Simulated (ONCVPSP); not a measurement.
**Pseudopotential generation for copper: ONCV, PBEsol**

Do these settings give a usable potential? It is generated, then checked for transferability, scattering, ghosts and hardness.

Method: ONCVPSP 4.0.1.1 (patched build), PBEsol, scalar-relativistic.

### 1 The design

Typed settings, in words:

```
element                 : copper (Cu, Z = 29)
type                    : optimised norm-conserving Vanderbilt (ONCV)
frozen core             : [Ne]
valence charge          : 19
reference configuration : 3s2 3p6 3d10 4s1
partial waves           : 3s+4s: rc 1.05 bohr, ncon 3, nbas 7, qcut 14.7 1/bohr, 2 projectors; 3p: rc 1.05 bohr, ncon 4, nbas 7, qcut 14.2 1/bohr, 2 projectors, debl 3.8 Ha; 3d: rc 1.20 bohr, ncon 4, nbas 8, qcut 13.1 1/bohr, 2 projectors, debl 1.1 Ha
local potential         : polynomial inside 1.00 bohr (lpopt 5, dvloc0 3 Ha)
core correction         : Teter function, fcfact 3.5, rcfact 1.05
```

An earlier all-electron run gives the scale for the radii.

All-electron outer shells of the reference configuration (PBEsol, scalar-relativistic, ld1.x):

```
shell  level (eV)  outermost node (bohr)  outermost maximum (bohr)
   2p     -916.42                      –                      0.16
   3s     -114.40                   0.29                      0.61
   3p      -72.00                   0.26                      0.62
   3d       -5.06                      –                      0.60
   4s       -4.61                   0.89                      2.27
   4p       -0.64                   0.98                      3.56
```

### 2 Generating the potential

Cu.dat

```
# ATOM AND REFERENCE CONFIGURATION
# atsym  z   nc   nv     iexc    psfile
  Cu 29.00    3    4  -116133      upf
#
#   n    l    f
    1    0    2.00
    2    0    2.00
    2    1    6.00
    3    0    2.00
    3    1    6.00
    3    2   10.00
    4    0    1.00
#
# PSEUDOPOTENTIAL AND OPTIMIZATION
# lmax
    2
#
#   l,   rc,      ep,       ncon, nbas, qcut
    0    1.05    0.00    3    7   14.70
    1    1.05    0.00    4    7   14.20
    2    1.20    0.00    4    8   13.10
#
# LOCAL POTENTIAL
# lloc, lpopt,  rc(5),   dvloc0
    4    5    1.00    3.00
#
# VANDERBILT-KLEINMAN-BYLANDER PROJECTORs
# l, nproj, debl
    0    2    3.40
    1    2    3.80
    2    2    1.10
#
# MODEL CORE CHARGE
# icmod, fcfact, rcfact
    3    3.50    1.05
#
# LOG DERIVATIVE ANALYSIS
# epsh1, epsh2, depsh
   -6.00    5.00    0.04
#
# OUTPUT GRID
# rlmax, drl
    6.00    0.01
#
# TEST CONFIGURATIONS
# ncnf
    4
# nvcnf
#   n    l    f
    4
    3    0    2.00
    3    1    6.00
    3    2   10.00
    4    0    0.00
#
    4
    3    0    2.00
    3    1    6.00
    3    2    9.00
    4    0    0.00
#
    4
    3    0    2.00
    3    1    6.00
    3    2    8.00
    4    0    0.00
#
    4
    3    0    2.00
    3    1    6.00
    3    2    9.00
    4    0    2.00
#
```

The run is started by

```sh
$ oncvpsp.x < Cu.dat > Cu.out
```

The output, Cu.out (without the consistency checks and plot data):

```text
ONCVPSP  (Optimized Norm-Conservinng Vanderbilt PSeudopotential)
scalar-relativistic version 4.0.1.1, modified

#   n    l    f        energy (Ha)
    1    0    2.00    -3.2497347E+02
    2    0    2.00    -3.9007500E+01
    2    1    6.00    -3.3677990E+01
    3    0    2.00    -4.2042910E+00
    3    1    6.00    -2.6459231E+00
    3    2   10.00    -1.8594224E-01
    4    0    1.00    -1.6936025E-01

Reference configufation results
  iterations    41
  all-electron total energy (Ha)   -1.65349048D+03

Begin loop to  construct optimized pseudo wave functions
and semi-local pseudopoentials for all angular momenta

Calculating optimized projector #   1

 for l=   0

    Fraction of norm inside rc  0.891121
    Optimizing pswf for qcut=  14.69 a_B^-1,  ecut= 107.92 Ha
    Residual kinetic energy error=  3.36D-08 Ha

    Energy error per electron        Cutoff
         Ha          eV             Ha
         0.01000     0.27211       53.16
         0.00100     0.02721       67.50
         0.00010     0.00272       79.87
         0.00001     0.00027       89.47

Calculating optimized projector #   2

 for l=   0

    Fraction of norm inside rc  0.023741
    Optimizing pswf for qcut=  14.69 a_B^-1,  ecut= 107.92 Ha
    Residual kinetic energy error=  3.94D-09 Ha

    Energy error per electron        Cutoff
         Ha          eV             Ha
         0.01000     0.27211       32.74
         0.00100     0.02721       52.54
         0.00010     0.00272       67.48
         0.00001     0.00027       80.21

   Wellstate for l =  1  n =  5
     eigenvalue =   1.1541
     asymptotic potential =   1.6541
     half-point radius =  3.9895

Calculating optimized projector #   1

 for l=   1

    Fraction of norm inside rc  0.846600
    Optimizing pswf for qcut=  14.21 a_B^-1,  ecut= 101.01 Ha
    Residual kinetic energy error=  6.30D-08 Ha

    Energy error per electron        Cutoff
         Ha          eV             Ha
         0.01000     0.27211       37.14
         0.00100     0.02721       47.47
         0.00010     0.00272       56.86
         0.00001     0.00027       65.37

Calculating optimized projector #   2

 for l=   1

    Fraction of norm inside rc  0.028895
    Optimizing pswf for qcut=  14.21 a_B^-1,  ecut= 101.01 Ha
    Residual kinetic energy error=  2.04D-08 Ha

    Energy error per electron        Cutoff
         Ha          eV             Ha
         0.01000     0.27211       25.98
         0.00100     0.02721       37.28
         0.00010     0.00272       46.51
         0.00001     0.00027       54.46

   Wellstate for l =  2  n =  4
     eigenvalue =   0.9141
     asymptotic potential =   1.4141
     half-point radius =  3.2660

Calculating optimized projector #   1

 for l=   2

    Fraction of norm inside rc  0.704539
    Optimizing pswf for qcut=  13.09 a_B^-1,  ecut=  85.66 Ha
    Residual kinetic energy error=  1.66D-05 Ha

    Energy error per electron        Cutoff
         Ha          eV             Ha
         0.01000     0.27211       57.93
         0.00100     0.02721       68.45
         0.00010     0.00272       76.70
         0.00001     0.00027      157.72

Calculating optimized projector #   2

 for l=   2

    Fraction of norm inside rc  0.098930
    Optimizing pswf for qcut=  13.09 a_B^-1,  ecut=  85.66 Ha
    Residual kinetic energy error=  3.15D-06 Ha

    Energy error per electron        Cutoff
         Ha          eV             Ha
         0.01000     0.27211       52.69
         0.00100     0.02721       65.18
         0.00010     0.00272       74.56
         0.00001     0.00027       82.00

Construct Vanderbilt / Kleinmman-Bylander projectors

B matrix Hermiticity error, ll=   0
   1   2    4.3386E-04

  Orthonormal projector coefficients  2.1858E+01 -1.2851E+00

B matrix Hermiticity error, ll=   1
   1   2   -4.2051E-04

  Orthonormal projector coefficients -3.4141E+00 -5.4433E-01

B matrix Hermiticity error, ll=   2
   1   2    1.3768E-04

  Orthonormal projector coefficients -1.4783E+01 -4.3567E+00

Model core correction analysis
  based on d2Exc/dn_idn_j

d2excae - all-electron derivatives

   -4.240909D-02   -3.944669D-02   -2.751166D-02   -1.532318D-03
   -3.944685D-02   -3.792420D-02   -2.718616D-02   -1.868360D-03
   -2.751200D-02   -2.718637D-02   -2.463616D-02   -7.531538D-03
   -1.532249D-03   -1.868159D-03   -7.528075D-03   -3.748604D-02

d2excps - pseudofunction derivatives with no core correction

   -4.369655D-02   -4.155979D-02   -3.041699D-02   -1.664476D-03
   -4.155983D-02   -3.982346D-02   -2.971513D-02   -2.028240D-03
   -3.041726D-02   -2.971531D-02   -2.598681D-02   -7.593443D-03
   -1.664402D-03   -2.028045D-03   -7.589981D-03   -3.749645D-02

rms 2nd derivative error    1.691625E-03

rmatch, rhocmatch    0.3584   68.6337

Teter function model core charge with specified parameters

d2excps - pseudofunction derivatives with core correction

   -4.250898D-02   -4.043474D-02   -3.016960D-02   -1.598684D-03
   -4.043482D-02   -3.879030D-02   -2.948535D-02   -1.965641D-03
   -3.016987D-02   -2.948553D-02   -2.585781D-02   -7.581386D-03
   -1.598612D-03   -1.965441D-03   -7.577924D-03   -3.749276D-02

rms 2nd derivative error    1.344875E-03

Pseudoatom total energy -194.120417

Diagnostic tests using Vanderbilt-Kleinman-Bylander pseudopotentials
  1 or more projectors used as specified by nproj input data

   l    rcore       rmatch      e in        delta e   norm test  slope test

   0   1.0520890   1.0840327  -4.2042910  -0.0000137   1.0002465   1.0002444
   0   1.0520890   1.0840327  -0.1693602   0.0000076   1.0000760   1.0000674

   1   1.0520890   1.0840327  -2.6459231  -0.0000596   1.0002440   1.0002546
   1   1.0520890   1.0840327   1.1540769  -0.0000201   1.0003954   1.0003954

   2   1.2000741   1.2365110  -0.1859422  -0.0000041   1.0001366   1.0001431
   2   1.2000741   1.2365110   0.9140578  -0.0000026   1.0002839   1.0002839

 Testing for bound ghosts
   n   l    E NL Schr. Eq   E Basis Diag.   E Cutoff

   1   0       -4.204305       -4.204278    171.09
   2   0       -0.169353        0.190523    171.09

   2   1       -2.645983       -2.645810    201.52

   3   2       -0.185946       -0.176009    239.16

 Testing for highly-localized positive-energy ghosts
       l    <radius>/rc     E Basis Diag.   E Cutoff

Test configuration 0

   n   l     f        eae           eps        diff
   1   0  2.0000 -324.97347039
   2   0  2.0000  -39.00749990
   2   1  6.0000  -33.67798976
   3   0  2.0000   -4.20429104   -4.20430476   -1.37D-05
   3   1  6.0000   -2.64592314   -2.64598278   -5.96D-05
   3   2 10.0000   -0.18594224   -0.18594638   -4.14D-06
   4   0  1.0000   -0.16936025   -0.16935264    7.61D-06

    Total energies and differences
      AE_ref= -1.65349048D+03  AE_tst= -1.65349048D+03  dif=  0.00D+00
      PS_ref= -1.94120417D+02  PS_tst= -1.94120417D+02  dif=  1.09D-11
      PSP excitation error= -1.09D-11

Test configuration 1

   n   l     f        eae           eps        diff
   1   0  2.0000 -325.28907822
   2   0  2.0000  -39.31314948
   2   1  6.0000  -33.98450218
   3   0  2.0000   -4.51954537   -4.51901688    5.28D-04
   3   1  6.0000   -2.96243084   -2.96188578    5.45D-04
   3   2 10.0000   -0.50135177   -0.50142031   -6.85D-05

    Total energies and differences
      AE_ref= -1.65349048D+03  AE_tst= -1.65319260D+03  dif=  2.98D-01
      PS_ref= -1.94120417D+02  PS_tst= -1.93822656D+02  dif=  2.98D-01
      PSP excitation error=  1.17D-04

Test configuration 2

   n   l     f        eae           eps        diff
   1   0  2.0000 -325.91458699
   2   0  2.0000  -39.95090070
   2   1  6.0000  -34.62084051
   3   0  2.0000   -5.14282741   -5.14273860    8.88D-05
   3   1  6.0000   -3.58067272   -3.58066650    6.22D-06
   3   2  9.0000   -1.08797326   -1.08787936    9.39D-05

    Total energies and differences
      AE_ref= -1.65349048D+03  AE_tst= -1.65240935D+03  dif=  1.08D+00
      PS_ref= -1.94120417D+02  PS_tst= -1.93039280D+02  dif=  1.08D+00
      PSP excitation error= -3.23D-06

Test configuration 3

psatom: WARNING lschvkbb convergence error n,l,iter=   3   2   3
ea(ii),et,emin,emax -1.859464E-01 -2.045410E-01 -2.045410E-01 -2.045410E-01
run_config: WARNING for fully non-local PS atom, stg. 1
 WARNING no output for configuration 4

Test configuration 4

   n   l     f        eae           eps        diff
   1   0  2.0000 -325.16519108
   2   0  2.0000  -39.22057682
   2   1  6.0000  -33.88892368
   3   0  2.0000   -4.39894928   -4.39930138   -3.52D-04
   3   1  6.0000   -2.83583983   -2.83640167   -5.62D-04
   3   2  9.0000   -0.35081469   -0.35019690    6.18D-04
   4   0  2.0000   -0.21431783   -0.21446021   -1.42D-04

    Total energies and differences
      AE_ref= -1.65349048D+03  AE_tst= -1.65341747D+03  dif=  7.30D-02
      PS_ref= -1.94120417D+02  PS_tst= -1.94047748D+02  dif=  7.27D-02
      PSP excitation error=  3.44D-04
```

It took 3.9 s on 1 thread of Intel Xeon Platinum 8488C, shared host.

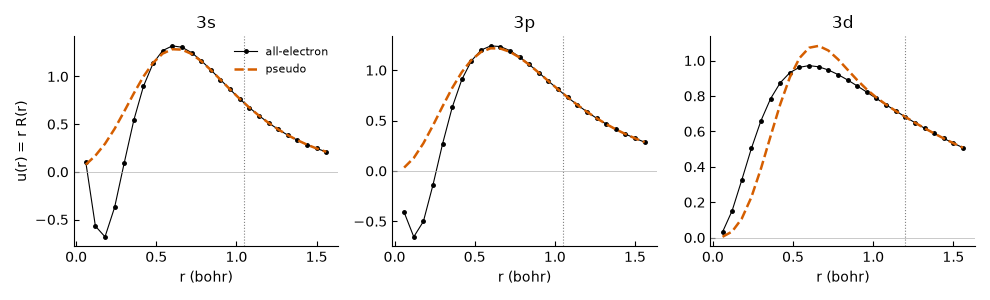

Bound waves of the atom and their pseudo partners (3s, 3p, 3d), with the matching radii dotted. The curves join 26 sampled radii, too few to resolve the innermost nodes.

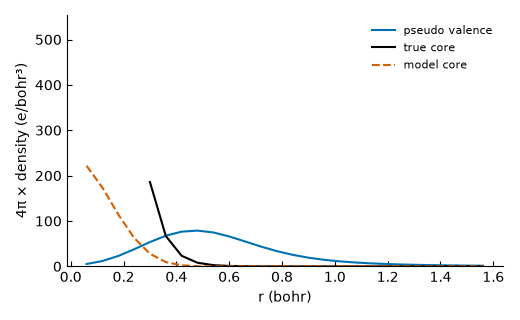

Valence density, true core and model core. The true core is left out near the nucleus, where the program caps it.

### 3 Transferability, from the output's test configurations

1 test gave no usable energy difference (3s2 3p6 3d8 4s0).

Energies count from the reference configuration 3s2 3p6 3d10 4s1; the error is all-electron less pseudo.

```tsv
valence configuration	charge	ΔE all-electron (eV)	error AE − PS (meV)
3s2 3p6 3d10 4s0	+1	8.106	+3.2
3s2 3p6 3d9 4s0	+2	29.419	-0.1
3s2 3p6 3d9 4s2	0	1.987	+9.4
```

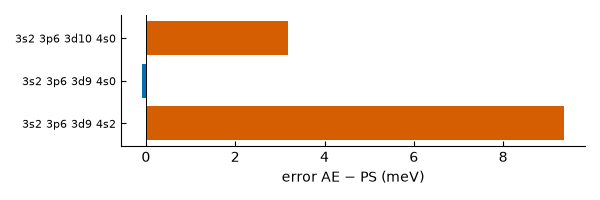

Error of the potential in each test configuration.

### 4 Logarithmic derivatives

Taken from the files of the generation run. The phase is arctan(r·R′/R) of the radial function R, unwrapped, with energies in Ha. A pole is an energy at which the radial function vanishes at the test radius. The pseudo phase is shifted by a multiple of π to meet the all-electron one at the reference energy. Levels narrower than the energy grid can be missing from the poles. The last column is the largest difference on the grid between −0.5 and +0.5 Ha.

| channel | radius (bohr) | reference (Ha) | poles AE | poles PS | window around the reference with phases within 0.05 rad (Ha) | largest difference near zero (rad) |
| --- | --- | --- | --- | --- | --- | --- |
| s | 1.06 | -0.17 | -2.66 | -2.66 | the whole range | 0.000 |
| p | 1.06 | -2.65 | -0.94 | -0.94 | the whole range | 0.000 |
| d | 1.21 | -0.19 | 0.91 | 0.91 | the whole range | 0.000 |

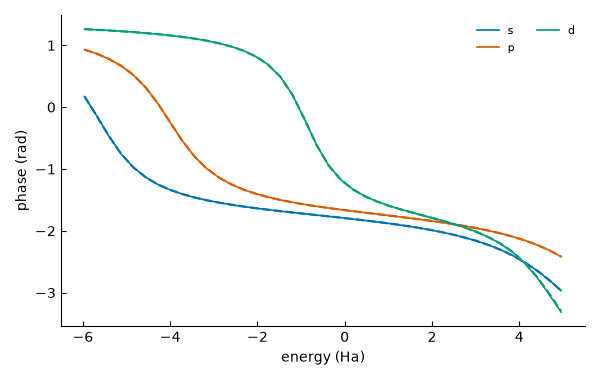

Phases by channel: all-electron solid, pseudo dashed.

### 5 Convergence and ghost test

From the same output: the cutoffs (Ha) at which the residual kinetic energy of the hardest occupied pseudo-wave falls to 1 and 0.1 mHa per electron are 68 Ha and 80 Ha.

The program's own ghost test: no bound ghost flagged; no localised positive-energy state flagged.

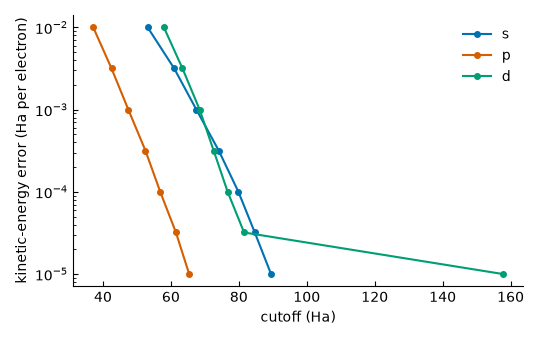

Convergence profile of the first projector's wave in each channel.

### 6 What came out

| quantity | value |
| --- | --- |
| cutoffs for 1 and 0.1 mHa per electron, occupied waves | 68 Ha and 80 Ha |
| bound ghosts | none found |
| GHOST(+) flags | none at low energy |
| largest test error (AE − PS) | +9.4 meV, for 3s2 3p6 3d9 4s2 (1 test unsolved) |
| largest phase difference near zero energy, channels read | 0.000 rad |
| rms error of d²Exc/dn², without and with the model core | 1.69 and 1.34 mHa |

What this shows: By total energies transferability is good where solved: the largest error is 9.4 meV on 2.0 eV, for 3s2 3p6 3d9 4s2. Of the tests 1 gave no usable energy difference, which is a warning in itself. It counts as very hard, with 68 Ha needed at the looser tolerance. It is free of bound ghosts as far as tested. Near zero energy the phases of the channels with partial waves agree within 0.001 rad. All of this concerns the isolated atom, not yet a solid.
